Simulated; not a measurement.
A series of calculations on CH$_{4}$O$_{2}$Si

## 1. Relaxation

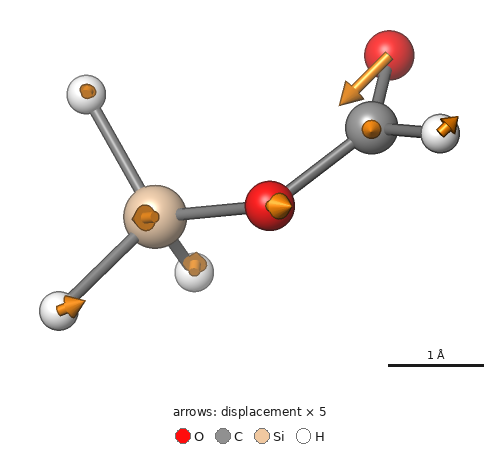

This is a relaxation of CH4O2Si. The starting structure is drawn; orange arrows show the displacements, magnified 5 times. The two geometries are superimposed by the best rigid fit.

Style: ball-and-stick. Shown from a free direction.

The run was meant to prepare an end point of a later path (torsion) calculation, from a guessed geometry; whether the relaxed structure still is that end point isn't judged here.

Method: RKS B3LYP/6-31G*.

Input
```yaml
crystal:
  periodic: [false, false, false]
  atoms:
    - { symbol: O, position_ang: [1.5031, -0.2613, 1.3767] }
    - { symbol: C, position_ang: [1.4483, 0.3055, 0.2621] }
    - { symbol: O, position_ang: [0.3877, 0.4097, -0.6144] }
    - { symbol: Si, position_ang: [-1.0074, -0.1925, -0.2752] }
    - { symbol: H, position_ang: [2.339, 0.7822, -0.2016] }
    - { symbol: H, position_ang: [-1.9701, 0.0947, -1.4279] }
    - { symbol: H, position_ang: [-0.9871, -1.6725, -0.0915] }
    - { symbol: H, position_ang: [-1.6213, 0.4771, 0.9161] }
basis:
  gaussian: { orbitals: "6-31G*" }
hamiltonian:
  xc: b3lyp
relax:
  f_tol: 0.015
  max_steps: 40
output:
  orbitals: {}
```

Command:
```bash
dft run input.yaml --threads 1 --pin off --max-ram 2048MiB --backend cpu --events-out ev --progress --plain --runs-dir out
```

Describe the change and its energy.

Answer. O1 moves most after the best rigid fit: 0.15 Å. Largest moves by element: O 0.15 Å, Si 0.08 Å, H 0.07 Å, C 0.04 Å. Some distances before and after: O3–Si4 1.557 → 1.718 Å, Si4–H6 1.529 → 1.480 Å, O1–C2 1.252 → 1.208 Å, C2–O3 1.380 → 1.343 Å. Among the angles between lasting bonds that change: O3–Si4–H6 109.1° → 102.7°, H6–Si4–H8 104.9° → 110.5°, O1–C2–O3 129.3° → 124.8°. After 8 accepted moves (9 points after the start) the energy has fallen by 0.607 eV. Largest force component: 6.2 eV/Å at the start, 0.0082 eV/Å at the end. The line search rejected the trial step at point 8 of the run, counted from 0. The run took 68 s on 1 thread of Intel(R) Xeon(R) Processor @ 2.50GHz (Skylake/Cascade Lake), on a shared host, peak memory 0.15 GiB.

## 2. Relaxation

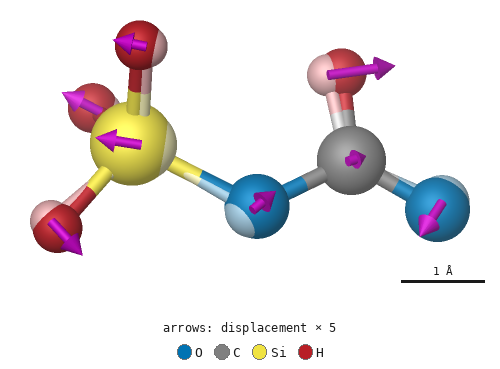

A relaxation of CH4O2Si. The starting structure is drawn faded, the final one solid; purple arrows show the displacements, 5 times their true length. The two geometries are superimposed by the best rigid fit.

A ball-and-stick model, seen at a tilt.

The run was meant to prepare an end point of a later path (torsion) calculation, from a guessed geometry; whether the relaxed structure still is that end point isn't judged here.

Method: RKS B3LYP/6-31G*.

Input file:
```yaml
crystal:
  periodic: [false, false, false]
  atoms:
    - { symbol: O, position_ang: [1.5031, -0.2613, 1.3767] }
    - { symbol: C, position_ang: [1.4483, 0.3055, 0.2621] }
    - { symbol: O, position_ang: [0.3877, 0.4097, -0.6144] }
    - { symbol: Si, position_ang: [0.53549, 1.13444, -1.9844] }
    - { symbol: H, position_ang: [2.339, 0.7822, -0.2016] }
    - { symbol: H, position_ang: [-0.79829, 1.07286, -2.72955] }
    - { symbol: H, position_ang: [0.89036, 2.57758, -1.85805] }
    - { symbol: H, position_ang: [1.50957, 0.42946, -2.87804] }
basis:
  gaussian: { orbitals: "6-31G*" }
hamiltonian:
  xc: b3lyp
relax:
  f_tol: 0.015
  max_steps: 40
output:
  orbitals: {}
```

Command:
```bash
dft run input.yaml --threads 1 --pin off --max-ram 2048MiB --backend cpu --events-out ev --progress --plain --runs-dir out
```

What happened in the run?

Answer. The energy falls by 14.2 kcal/mol in 7 accepted moves (8 points after the start). Largest force component: 5.7 eV/Å at the start, 0.0065 eV/Å at the end. The line search rejected the trial step at point 7 of the run, counted from 0. The largest move after the best rigid fit is that of H5, 0.17 Å. Largest moves by element: H 0.17 Å, O 0.12 Å, Si 0.11 Å, C 0.06 Å. Some distances before and after: O3–Si4 1.557 → 1.694 Å, O1–C2 1.252 → 1.198 Å, Si4–H6 1.529 → 1.477 Å, C2–O3 1.380 → 1.353 Å. Bond angles that change, for instance: O1–C2–O3 129.3° → 123.1°, H6–Si4–H8 104.9° → 110.9°, O3–C2–H5 108.6° → 113.8°. Cost: 59 s on 1 thread of Intel(R) Xeon(R) Processor @ 2.50GHz (Skylake/Cascade Lake) (shared host), peak memory 0.15 GiB.

## 3. Path

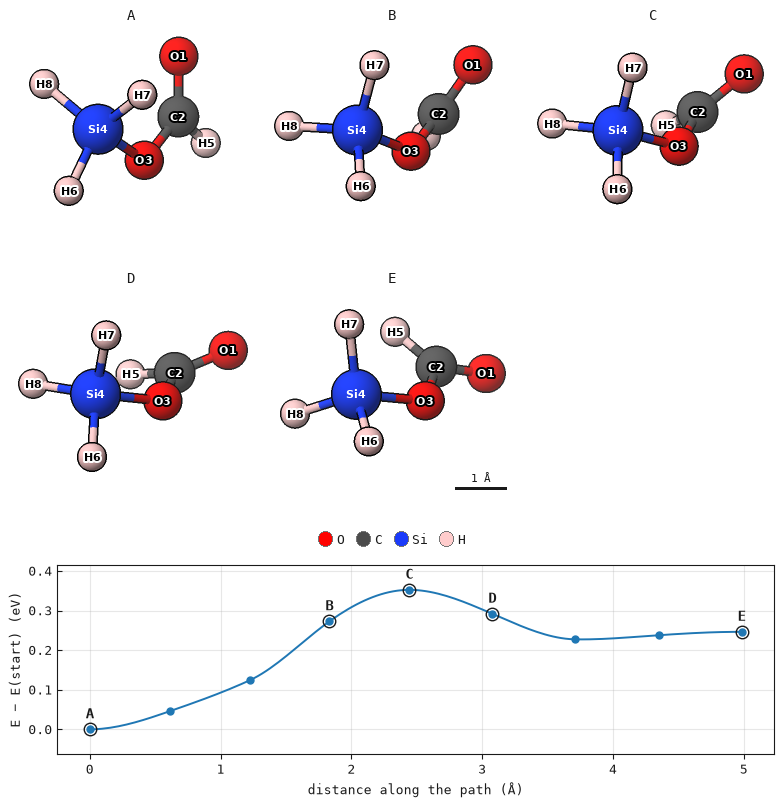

A nudged-elastic-band calculation for CH$_{4}$O$_{2}$Si. Images are numbered from 0 (start) to 8 (end). Frames A to E are images 0, 3, 4, 5, 8. Style: ball-and-stick. Shown from a free direction.

All numbers below come from RKS B3LYP/6-31G* in the program. Settings: 7 movable images; climbing image; force threshold 0.05 eV/Å; iteration limit 42; starting path through a guess of the saddle point.

> What happens along the path, and what is the barrier?

Forward barrier 0.35 eV, backward barrier 0.11 eV, with image 4 at the top; the reaction energy is +0.25 eV. The motion is a rotation about the C2–O3 bond by about 180°. No bond forms or breaks between the ends. Among the angles between lasting bonds that change up to the highest image: C2–O3–Si4 118.4° → 130.6°, O3–Si4–H6 102.7° → 105.6°. The band converged in 18 iterations. The largest component of the band force went from 57 to 0.047 eV/Å. The climbing image converged on the top of the path. Its vibrational analysis gives one imaginary mode (143i cm⁻¹), as a transition state must have.
